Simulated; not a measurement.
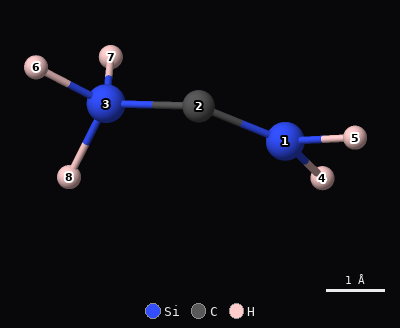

CH$_{5}$Si$_{2}$ (charge −1), before the relaxation. Style: ball-and-stick. Shown from a free direction.

The run was meant to prepare an end point of a later path (torsion) calculation, from a guessed geometry; whether the relaxed structure still is that end point isn't judged here.

Level of theory: RKS PBE0-D4/6-31G.

Input
```yaml
crystal:
  periodic: [false, false, false]
  atoms:
    - { symbol: Si, position_ang: [-0.65151, 1.31003, -1.04058] }
    - { symbol: C, position_ang: [0.59762, 0.17976, -0.62433] }
    - { symbol: Si, position_ang: [0.58647, -1.01607, 0.74928] }
    - { symbol: H, position_ang: [-2.0287, 1.80344, -0.64246] }
    - { symbol: H, position_ang: [-0.4285, 2.2114, -2.22312] }
    - { symbol: H, position_ang: [1.79348, -1.8953, 1.02375] }
    - { symbol: H, position_ang: [0.43824, -0.31923, 2.07868] }
    - { symbol: H, position_ang: [-0.50534, -2.06694, 0.85744] }
total_charge: -1
basis:
  gaussian: { orbitals: "6-31G" }
hamiltonian:
  xc: pbe0
  dispersion: d4
relax:
  f_tol: 0.015
  max_steps: 40
output:
  orbitals: {}
```

Command:
```bash
dft run input.yaml --threads 1 --pin off --max-ram 2048MiB --backend cpu --events-out ev --progress --plain --runs-dir out
```

> What does the optimiser find from here?

The energy falls by 5.46 kcal/mol in 14 geometry steps. Largest force component: 0.72 eV/Å at the start, 0.0079 eV/Å at the end. H4 moves most after the best rigid fit: 0.99 Å. Largest moves by element: H 0.99 Å, C 0.52 Å, Si 0.19 Å. Among the contacts that change: Si3–H8 1.519 → 1.554 Å, Si1–H4 1.516 → 1.543 Å, Si3–H7 1.508 → 1.531 Å, Si1–H5 1.504 → 1.522 Å. Among the angles between lasting bonds that change: C2–Si1–H4 143.4° → 133.7°, C2–Si3–H6 120.8° → 111.9°, H4–Si1–H5 98.4° → 105.0°. Among other motions, groups turn about C2–Si3 by about 60°. The run took 29 s on 1 thread of Arm Neoverse V1, on a shared host, peak memory 0.11 GiB.

The structure at the end:

```xyz
8

Si   -0.6432    1.3286   -1.1490
C     0.5672    0.5181   -0.2290
Si    0.5284   -0.9261    0.9021
H    -2.1592    1.1160   -1.3390
H    -0.3027    2.5339   -2.0132
H     1.4776   -2.0360    0.4422
H     1.0671   -0.5742    2.2910
H    -0.7335   -1.7533    1.2736
```

After the run, drawn alike:

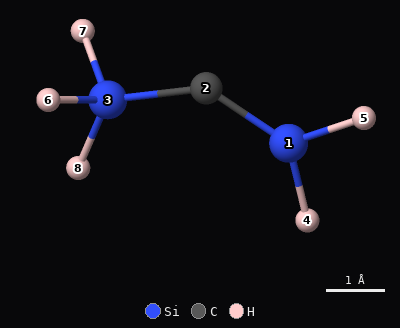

Limits of the set-up: the basis has no diffuse functions, which an anion needs.
